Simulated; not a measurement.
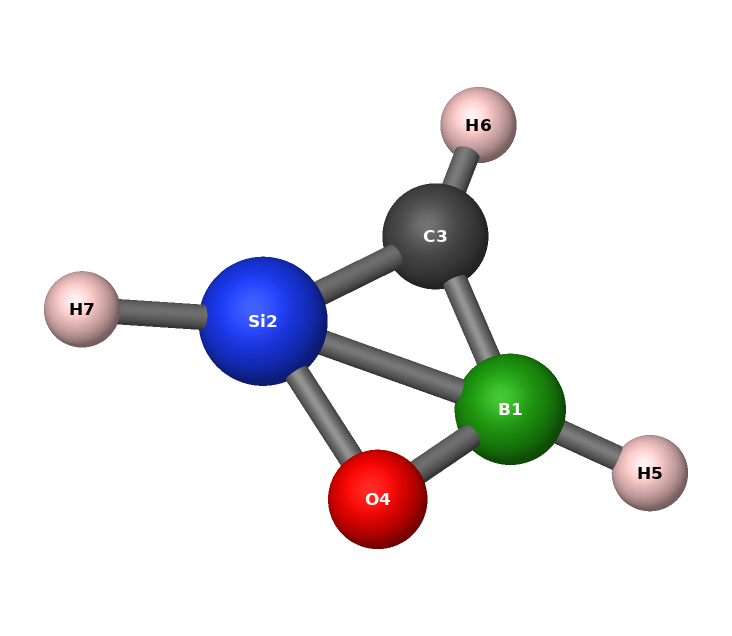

Numbered structure. The geometry was computed by an optimisation with PBE-D4/def2-SVP. No frequency run is at hand to confirm it as a minimum.

What are the angles B1–Si2–C3, B1–Si2–H7, B1–C3–Si2, B1–O4–Si2, Si2–B1–C3, Si2–C3–H6, C3–B1–O4, C3–B1–H5, C3–Si2–O4, C3–Si2–H7, O4–B1–H5, O4–Si2–H7?

```
    angle  degrees
B1–Si2–C3     47.0
B1–Si2–H7    162.1
B1–C3–Si2     79.2
B1–O4–Si2     82.6
Si2–B1–C3     53.9
Si2–C3–H6    143.1
 C3–B1–O4    107.9
 C3–B1–H5    132.2
C3–Si2–O4     90.4
C3–Si2–H7    150.9
 O4–B1–H5    120.0
O4–Si2–H7    118.7
```

Run time: the calculation behind this (7 atoms in its input) took 56 s on 2 threads of Arm Neoverse V1. The host was shared, so the time is rough. The program was a development build.
